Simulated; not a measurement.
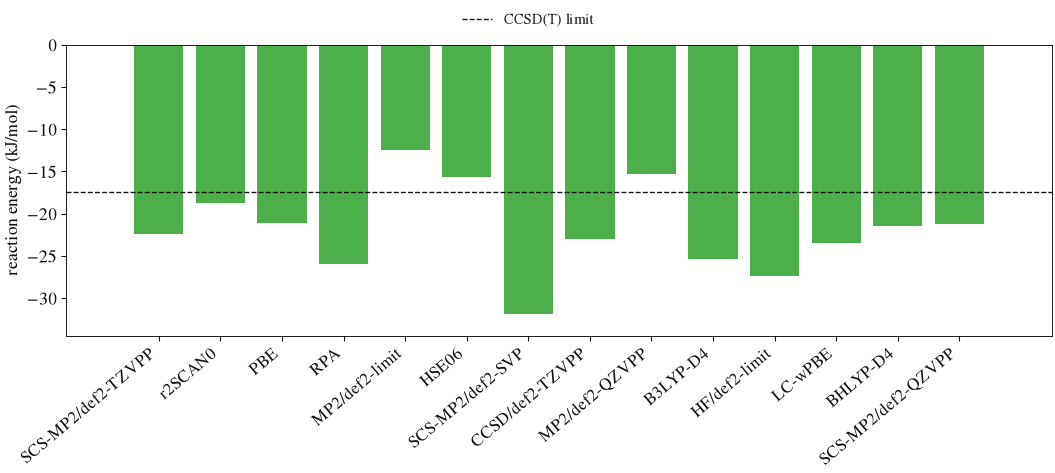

Electronic reaction energy of AlNH₂BrCl ([NH2][Al]([Cl])[Br]) + HF (F) → AlNH₂ClF ([NH2][Al]([F])[Cl]) + HBr (Br) (SMILES in brackets) at several levels (functionals in def2-TZVPP unless a basis is named), isolated molecules at PBE0-D4 triple-zeta geometries, minima by their frequencies, no zero-point or thermal terms. The line is frozen-core CCSD(T) at the basis limit (MP2 extrapolated from triple and quadruple zeta, plus CCSD(T) less MP2 in a smaller set). RPA holds a correlation term that converges slowly with the basis, so part of the distance to the limit is basis error. No dispersion term is added to r2SCAN0, PBE, HSE06 and LC-wPBE. The distance of SCS-MP2/def2-TZVPP, SCS-MP2/def2-SVP, CCSD/def2-TZVPP, MP2/def2-QZVPP and SCS-MP2/def2-QZVPP to the limit includes basis error. The limit lies 4.1 kJ/mol from CCSD(T)/def2-TZVPP, so the line itself is uncertain by a part of that.

What do zero-point energy and temperature add?

Answer. Zero-point change −5.4 kJ/mol; at 298.15 K and 1 bar the CCSD(T) limit plus thermal terms gives an enthalpy of reaction of −24.0 and a free energy of −24.4 kJ/mol (harmonic PBE0-D4 modes, ideal gas).

What range do the values span, the line included?

Answer. From −31.9 kJ/mol (SCS-MP2/def2-SVP) to −12.5 kJ/mol (MP2/def2-limit).

Note: no scalar relativity up to krypton; outer-core shells are correlated without core-valence functions, which makes the correlated values less sure.
